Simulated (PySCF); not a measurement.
# C5H9FSe: runs on many settings

Aim: see how C5H9FSe (`C[C@@H]1C[Se][C@@]1(C)F`) answers to the choice of functional, basis, grid and SCF options.

Computed with PySCF 2.14.0, with density-fitted response routines of our own, on a single molecule in the gas phase. Atoms count from 0, in the outputs and in this text.

**1. The starting structure**

16 atoms, charge 0, multiplicity 1; geometry from: GFN2-xTB.

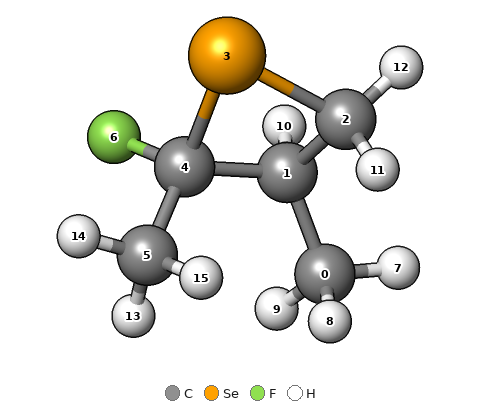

The starting geometry (carbon grey, selenium orange, fluorine green, hydrogen white), atoms numbered.

**2. Spin-spin couplings: PBE/pcSseg-0**

Job settings and geometry (Å):

```
{"job": {"kind": "j", "xc": "PBE", "basis": "pcSseg-0", "scf": {"conv": 0.001, "aux": "sto-3g", "max_cycle": 60}}, "charge": 0, "multiplicity": 1}
C     -0.766523     1.444913     0.019850
C     -0.752142    -0.023150    -0.372587
C     -1.247933    -0.991770     0.704255
Se     0.034077    -2.413266     0.182858
C      0.620030    -0.663260    -0.637641
C      1.831343    -0.075047     0.042590
F      0.874273    -0.792940    -1.976979
H     -1.792377     1.765788     0.188141
H     -0.202335     1.610422     0.934542
H     -0.340865     2.055768    -0.772898
H     -1.342854    -0.159464    -1.283814
H     -1.026230    -0.651494     1.715548
H     -2.290475    -1.293116     0.631882
H      2.036912     0.916093    -0.358631
H      2.694122    -0.712570    -0.142506
H      1.663378    -0.007961     1.113979
```

With the program's defaults for keys left out, this is: PBE/pcSseg-0 indirect spin-spin coupling, non-relativistic, gas phase.

The run is started by

```console
> OMP_NUM_THREADS=1 python probes_run.py task.json out
```

The driver reads the jobs from task.json and runs them one after another.

The program printed:

```text
final grid: 129072 points
cycle   1  E = -2701.2129497603  dE = -1.371e+00  |g| = 5.181e-01  |ddm| = 4.752e+00
cycle   2  E = -2701.1055107195  dE =  1.074e-01  |g| = 9.125e-01  |ddm| = 3.134e+00
cycle   3  E = -2701.2818891727  dE = -1.764e-01  |g| = 5.241e-02  |ddm| = 1.883e+00
cycle   4  E = -2701.2822474617  dE = -3.583e-04  |g| = 3.443e-02  |ddm| = 1.299e-01
cycle   5  E = -2701.2825266001  dE = -2.791e-04  |g| = 9.774e-03  |ddm| = 8.316e-02
converged SCF energy = -2701.2825266001

Indirect spin-spin couplings (Hz)
  i      j    bonds     total        FC       PSO       DSO        SD
  0 C    1 C    1     47.486    47.699    -0.487     0.275         -
  0 C    2 C    2     -0.052    -0.087    -0.024     0.059         -
  0 C    4 C    2      0.656     0.579    -0.015     0.092         -
  0 C    5 C    3      1.243     1.194    -0.003     0.051         -
  0 C    6 F    3     -0.089    -0.254     0.399    -0.051    -0.183
  0 C    7 H    1    152.978   151.661     0.499     0.818         -
  0 C    8 H    1    149.116   147.755     0.468     0.892         -
  0 C    9 H    1    152.560   151.235     0.482     0.843         -
  0 C   10 H    2     -4.303    -4.408     0.064     0.041         -
  0 C   11 H    3      2.567     2.362    -0.024     0.229         -
  0 C   12 H    3      0.274     0.295     0.082    -0.102         -
  0 C   13 H    4      0.154    -0.059    -0.067     0.281         -
  0 C   15 H    4      0.235     0.093    -0.060     0.203         -
  1 C    2 C    1     40.131    39.694     0.073     0.364         -
  1 C    4 C    1     37.230    36.818    -0.035     0.447         -
  1 C    5 C    2      2.401     2.355    -0.018     0.064         -
  1 C    6 F    2     23.861    20.028     1.232     0.278     2.324
  1 C    7 H    2     -1.355    -1.540     0.076     0.109         -
  1 C    8 H    2      0.012    -0.092    -0.027     0.132         -
  1 C    9 H    2     -1.283    -1.450     0.049     0.118         -
  1 C   10 H    1    139.671   137.278     0.873     1.520         -
  1 C   11 H    2      0.785     0.492     0.096     0.197         -
  1 C   12 H    2     -2.202    -2.496     0.167     0.126         -
  1 C   13 H    3      0.966     0.836    -0.007     0.137         -
  1 C   14 H    3      7.080     7.214     0.165    -0.299         -
  1 C   15 H    3     -0.018    -0.193    -0.066     0.241         -
  2 C    4 C    2     -0.677    -0.764    -0.087     0.174         -
  2 C    5 C    3      0.443     0.413     0.023     0.007         -
  2 C    6 F    3      8.920    10.066    -0.985    -0.202     0.041
  2 C    7 H    3      1.360     1.151     0.021     0.187         -
  2 C    8 H    3      1.190     0.971    -0.013     0.232         -
  2 C    9 H    3     10.929    11.029     0.168    -0.267         -
  2 C   10 H    2     -6.253    -6.650     0.139     0.257         -
  2 C   11 H    1    155.888   154.153     0.370     1.365         -
  2 C   12 H    1    173.264   171.678     0.310     1.277         -
  2 C   13 H    4     -0.651    -0.571     0.108    -0.187         -
  2 C   14 H    4     -0.513    -0.331     0.128    -0.311         -
  2 C   15 H    4      0.372     0.173    -0.077     0.276         -
  4 C    5 C    1     56.372    56.761    -0.767     0.379         -
  4 C    6 F    1   -315.595  -313.148   -11.079     1.577     7.056
  4 C    7 H    3     11.640    11.688     0.134    -0.181         -
  4 C    8 H    3      0.629     0.390    -0.066     0.305         -
  4 C    9 H    3      1.702     1.477    -0.064     0.289         -
  4 C   10 H    2     -7.187    -7.705     0.045     0.473         -
  4 C   11 H    3     -0.577    -0.710    -0.030     0.164         -
  4 C   12 H    3      9.490     9.700     0.024    -0.234         -
  4 C   13 H    2     -0.599    -0.879    -0.043     0.324         -
  4 C   14 H    2     -4.973    -5.212    -0.121     0.360         -
  4 C   15 H    2      2.224     1.965    -0.160     0.419         -
  5 C    6 F    2     22.998    24.778    -2.589     0.171     0.638
  5 C    8 H    4      0.318     0.048    -0.093     0.363         -
  5 C   10 H    3      2.069     2.209     0.172    -0.312         -
  5 C   12 H    4      0.402     0.626     0.163    -0.387         -
  5 C   13 H    1    152.680   151.202     0.487     0.991         -
  5 C   14 H    1    156.686   155.211     0.461     1.014         -
  5 C   15 H    1    149.468   147.956     0.467     1.045         -
  6 F    7 H    4      1.121     1.091     0.940    -0.926     0.017
  6 F    8 H    4      0.302     0.048     1.083    -0.760    -0.068
  6 F    9 H    4      1.183     0.229     0.716     0.446    -0.208
  6 F   10 H    3     11.035     9.428     0.551     1.422    -0.366
  6 F   11 H    4      4.595     5.718     0.292    -1.542     0.128
  6 F   13 H    3     -0.565    -1.774     1.148     0.393    -0.333
  6 F   14 H    3      1.136     0.239     0.662     0.550    -0.315
  6 F   15 H    3     23.708    25.265    -0.151    -1.491     0.084
  7 H    8 H    2    -12.140   -10.981     0.722    -1.881         -
  7 H    9 H    2    -12.454   -11.238     0.797    -2.013         -
  7 H   10 H    3      2.458     2.266    -0.046     0.239         -
  7 H   11 H    4      0.251    -0.063    -0.151     0.464         -
  7 H   12 H    4      0.174    -0.134    -0.155     0.463         -
  7 H   13 H    5     -0.489    -0.021     0.393    -0.860         -
  7 H   14 H    5     -0.985    -0.178     0.624    -1.431         -
  7 H   15 H    5     -0.319     0.028     0.329    -0.676         -
  8 H    9 H    2    -11.473   -10.340     0.710    -1.843         -
  8 H   10 H    3     10.793    12.051     0.938    -2.196         -
  8 H   11 H    4      1.174    -0.063    -0.754     1.991         -
  8 H   12 H    4     -0.528    -0.085     0.388    -0.832         -
  8 H   13 H    5      0.920     0.055    -0.608     1.473         -
  8 H   14 H    5     -0.364     0.024     0.380    -0.768         -
  8 H   15 H    5      1.548     0.054    -0.933     2.427         -
  9 H   10 H    3      1.937     1.739    -0.049     0.247         -
  9 H   11 H    4     -0.938    -0.339     0.548    -1.148         -
  9 H   12 H    4     -0.590     0.104     0.597    -1.291         -
  9 H   13 H    5      1.188     0.112    -0.727     1.802         -
  9 H   14 H    5     -0.447     0.011     0.390    -0.848         -
 10 H   11 H    3      7.523     8.584     0.877    -1.938         -
 10 H   12 H    3      6.958     6.227    -0.261     0.992         -
 10 H   13 H    4     -0.632    -0.207     0.391    -0.817         -
 10 H   14 H    4      0.226     1.191     0.717    -1.683         -
 10 H   15 H    4     -0.987    -0.170     0.687    -1.505         -
 11 H   12 H    2    -10.660   -10.259     0.765    -1.166         -
 11 H   13 H    5     -0.187     0.030     0.239    -0.456         -
 11 H   14 H    5     -0.466     0.012     0.316    -0.795         -
 11 H   15 H    5      1.388     0.046    -0.724     2.066         -
 12 H   13 H    5     -1.008    -0.154     0.596    -1.450         -
 12 H   14 H    5     -1.329    -0.125     0.616    -1.820         -
 12 H   15 H    5     -0.730    -0.041     0.416    -1.105         -
 13 H   14 H    2    -12.579   -11.735     0.750    -1.594         -
 13 H   15 H    2    -10.585    -9.716     0.709    -1.578         -
 14 H   15 H    2    -11.690   -10.942     0.711    -1.459         -
```

Run time: 3.6 s. Hardware: 1 thread of AMD EPYC 9R45, shared host; peak memory 0.45 GiB.

The run ended normally, but its values are not to be used for the molecule: the SCF threshold of 0.001 Eh is far too loose; the fitting basis sto-3g is not made for Coulomb and exchange fitting here.

**3. Nuclear shieldings: KT2/pcSseg-1**

Same as in step 2 but for these lines:

```diff
@@ -1,2 +1,2 @@
-{"job": {"kind": "j", "xc": "PBE", "basis": "pcSseg-0", "scf": {"conv": 0.001, "aux": "sto-3g", "max_cycle": 60}}, "charge": 0, "multiplicity": 1}
+{"job": {"kind": "nmr", "xc": "KT2", "basis": "pcSseg-1", "pop": true, "scf": {"level_shift": 0.2, "aux": "def2-qzvpp-jkfit"}}, "charge": 0, "multiplicity": 1}
 C     -0.766523     1.444913     0.019850
```

Level: GIAO KT2/pcSseg-1 NMR shielding, non-relativistic, gas phase.

The program printed:

```text
final grid: 129072 points
cycle   1  E = -2711.0552485458  dE = -3.560e-01  |g| = 7.884e-01  |ddm| = 3.571e+00
cycle   2  E = -2711.0041396350  dE =  5.111e-02  |g| = 9.692e-01  |ddm| = 1.199e+00
cycle   3  E = -2711.1490198797  dE = -1.449e-01  |g| = 1.312e-01  |ddm| = 5.086e-01
cycle   4  E = -2711.1532305893  dE = -4.211e-03  |g| = 4.974e-02  |ddm| = 1.676e-01
cycle   5  E = -2711.1536798231  dE = -4.492e-04  |g| = 1.351e-02  |ddm| = 5.157e-02
cycle   6  E = -2711.1537123337  dE = -3.251e-05  |g| = 5.146e-03  |ddm| = 1.325e-02
cycle   7  E = -2711.1537176672  dE = -5.333e-06  |g| = 1.471e-03  |ddm| = 4.691e-03
cycle   8  E = -2711.1537181062  dE = -4.390e-07  |g| = 2.906e-04  |ddm| = 1.600e-03
cycle   9  E = -2711.1537181256  dE = -1.946e-08  |g| = 1.039e-04  |ddm| = 4.483e-04
cycle  10  E = -2711.1537181283  dE = -2.700e-09  |g| = 2.537e-05  |ddm| = 1.647e-04
cycle  11  E = -2711.1537181286  dE = -2.642e-10  |g| = 7.911e-06  |ddm| = 6.610e-05
level shift removed, Fock matrix diagonalised once more
converged SCF energy = -2711.1537181286

GIAO shielding tensors (ppm)
atom      isotropic    diamagn.    paramagn.     s11        s22        s33       span
  0 C      166.097     247.744     -81.647    153.147    158.227    186.917     33.770
  1 C      128.965     249.826    -120.861     96.864    132.660    157.371     60.507
  2 C      160.523     249.190     -88.667    135.294    162.830    183.445     48.151
  3 Se    1215.875    3003.864   -1787.989    481.305   1107.778   2058.543   1577.238
  4 C       67.876     242.842    -174.967     30.652     66.015    106.960     76.308
  5 C      157.175     249.993     -92.819    136.398    154.932    180.194     43.795
  6 F      251.217     475.037    -223.820    208.735    250.548    294.370     85.636
  7 H       30.670      28.758       1.912     26.468     27.966     37.575     11.106
  8 H       30.550      30.860      -0.311     26.916     30.347     34.386      7.470
  9 H       30.392      29.958       0.433     26.136     27.690     37.349     11.213
 10 H       27.661      31.646      -3.985     25.310     27.935     29.737      4.426
 11 H       29.058      30.499      -1.441     25.502     27.519     34.154      8.652
 12 H       28.732      29.355      -0.623     24.284     26.268     35.644     11.361
 13 H       29.842      30.183      -0.342     25.529     27.819     36.177     10.647
 14 H       29.467      28.492       0.975     26.298     27.745     34.358      8.060
 15 H       29.689      30.630      -0.941     26.576     28.552     33.939      7.363
```

It took 22 s on 1 thread of AMD EPYC 9R45, shared host; peak memory 0.77 GiB.

Shifts follow as δ = σ(reference) − σ, with reference shieldings (ppm) from runs at the same level and on the same kind of geometry: ¹H TMS 31.62, ¹³C TMS 185.6, ¹⁹F CFCl3 131.4, ⁷⁷Se Me2Se 1711. The references are single molecules in the gas phase, so shifts against H2O, NH3, PH3, H3PO4 or CFCl3 are not on the usual liquid scales and can be off by tens of ppm. Atoms listed in one row are averaged.

```
        atoms                                      environment  σ (ppm)  δ (ppm)
           C4  fully substituted sp3 carbon bonded to F and Se     67.9    117.7
           C1                                 sp3 CH in a ring    129.0     56.6
           C5                                    methyl carbon    157.2     28.4
           C2                             sp3 CH2 bonded to Se    160.5     25.1
           C0                                    methyl carbon    166.1     19.5
          H10                  hydrogen on an sp3 CH in a ring    27.66     3.96
          H12              hydrogen on an sp3 CH2 bonded to Se    28.73     2.89
          H11              hydrogen on an sp3 CH2 bonded to Se    29.06     2.56
H13, H14, H15                      hydrogen on a methyl carbon    29.67     1.96
   H7, H8, H9                      hydrogen on a methyl carbon    30.54     1.09
          Se3     selenium bonded to 2 C, in a 4-membered ring     1216      495
           F6                        fluorine on an sp3 carbon    251.2   -119.8
```

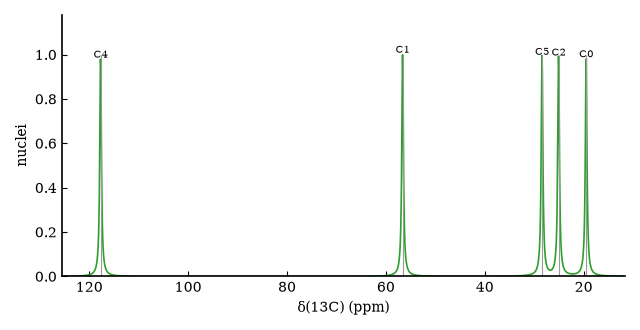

¹³C lines at the computed shifts, without couplings. Lines are broadened to a width of 0.39 ppm (Lorentzian).

Charges from the same density, by scheme (e):

```
atoms  Mulliken    IAO  Hirshfeld  ESP fit
   C0     -0.14  -0.42      -0.10    -0.36
   C1     -0.29  -0.12      -0.03     0.03
   C2     -0.14  -0.35      -0.07    -0.35
  Se3     -0.07   0.04      -0.01    -0.15
   C4     -0.04   0.24       0.09     0.32
   C5     -0.10  -0.43      -0.12    -0.46
   F6     -0.25  -0.30      -0.10    -0.21
```

IAO charges:

C0 -0.42; C1 -0.12; C2 -0.35; Se3 0.04; C4 0.24; C5 -0.43; F6 -0.30; H7 0.15; H8 0.13; H9 0.15; H10 0.15; H11 0.14; H12 0.15; H13 0.15; H14 0.16; H15 0.15

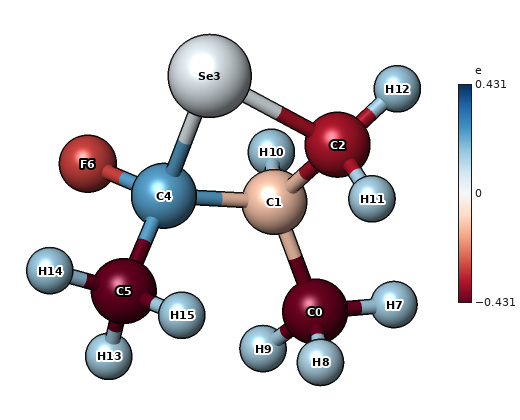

IAO charges, as colours on the atoms.

Mayer bond orders: C0–C1 1.06, C1–C2 0.98, C2–Se3 1.03, Se3–C4 0.99, C4–C5 1.00, C4–F6 0.94, C4–C1 0.92.

Ring of atoms C1, C2, Se3, C4: NICS(0) -5.4, NICS(1) -1.2, NICS(1)zz 5.3 ppm (means of both faces).

**4. NMR shieldings: LC-wPBE/pcSseg-1**

Same as in step 3 but for these lines:

```diff
@@ -1,2 +1,2 @@
-{"job": {"kind": "nmr", "xc": "KT2", "basis": "pcSseg-1", "pop": true, "scf": {"level_shift": 0.2, "aux": "def2-qzvpp-jkfit"}}, "charge": 0, "multiplicity": 1}
+{"job": {"kind": "nmr", "xc": "LC-wPBE", "basis": "pcSseg-1", "pop": false}, "charge": 0, "multiplicity": 1}
 C     -0.766523     1.444913     0.019850
```

Method: GIAO LC-wPBE/pcSseg-1 NMR shielding, non-relativistic, gas phase.

The program printed:

```text
coarse grid: 60784 points
cycle   1  E = -2696.4404562681  dE =  1.521e-01  |g| = 9.511e-01  |ddm| = 3.579e+00
cycle   2  E = -2696.4544841522  dE = -1.403e-02  |g| = 8.016e-01  |ddm| = 9.088e-01
cycle   3  E = -2696.5438682654  dE = -8.938e-02  |g| = 1.561e-01  |ddm| = 5.203e-01
cycle   4  E = -2696.5475390816  dE = -3.671e-03  |g| = 3.842e-02  |ddm| = 9.939e-02
cycle   5  E = -2696.5477803203  dE = -2.412e-04  |g| = 9.271e-03  |ddm| = 4.062e-02
cycle   6  E = -2696.5478139355  dE = -3.362e-05  |g| = 2.294e-03  |ddm| = 1.945e-02
cycle   7  E = -2696.5478171608  dE = -3.225e-06  |g| = 1.050e-03  |ddm| = 6.341e-03
final grid: 129072 points
cycle   8  E = -2696.5477366505  dE = -5.615e-07  |g| = 6.595e-04  |ddm| = 2.822e-03
cycle   9  E = -2696.5477367369  dE = -8.646e-08  |g| = 5.716e-04  |ddm| = 1.235e-03
cycle  10  E = -2696.5477367993  dE = -6.232e-08  |g| = 8.814e-05  |ddm| = 4.605e-04
cycle  11  E = -2696.5477367916  dE =  7.621e-09  |g| = 4.527e-05  |ddm| = 4.485e-04
cycle  12  E = -2696.5477367925  dE = -8.658e-10  |g| = 1.060e-05  |ddm| = 1.085e-04
converged SCF energy = -2696.5477367925

GIAO shielding tensors (ppm)
atom      isotropic    diamagn.    paramagn.     s11        s22        s33       span
  0 C      173.179     245.948     -72.769    162.565    165.967    191.004     28.439
  1 C      141.645     248.174    -106.529    114.003    142.537    168.395     54.392
  2 C      170.378     247.283     -76.905    146.479    169.195    195.459     48.980
  3 Se    1225.978    2999.558   -1773.580    314.024   1192.228   2171.682   1857.658
  4 C       79.382     240.843    -161.461     45.153     72.445    120.547     75.394
  5 C      162.769     248.258     -85.489    144.176    159.943    184.188     40.012
  6 F      301.946     474.094    -172.148    272.203    304.410    329.224     57.022
  7 H       30.821      28.772       2.049     26.117     27.973     38.372     12.256
  8 H       30.793      30.212       0.581     26.671     30.460     35.248      8.578
  9 H       30.643      29.687       0.956     26.063     27.853     38.012     11.948
 10 H       28.212      31.396      -3.185     25.296     28.163     31.175      5.879
 11 H       29.436      29.961      -0.525     25.712     27.363     35.234      9.522
 12 H       29.072      29.480      -0.407     24.257     26.061     36.899     12.643
 13 H       30.130      29.805       0.325     25.623     28.055     36.712     11.088
 14 H       29.596      28.419       1.177     25.742     27.642     35.404      9.662
 15 H       30.015      29.973       0.042     26.582     28.804     34.659      8.076
```

Wall time 26 s (1 thread of AMD EPYC 9R45, shared host); peak memory 1 GiB.

Key values: δ C4 111.6, C1 49.4, C5 28.3, C2 20.6, H10 3.57, H12 2.71 ppm.

(Part 1 of 2 ends here.)
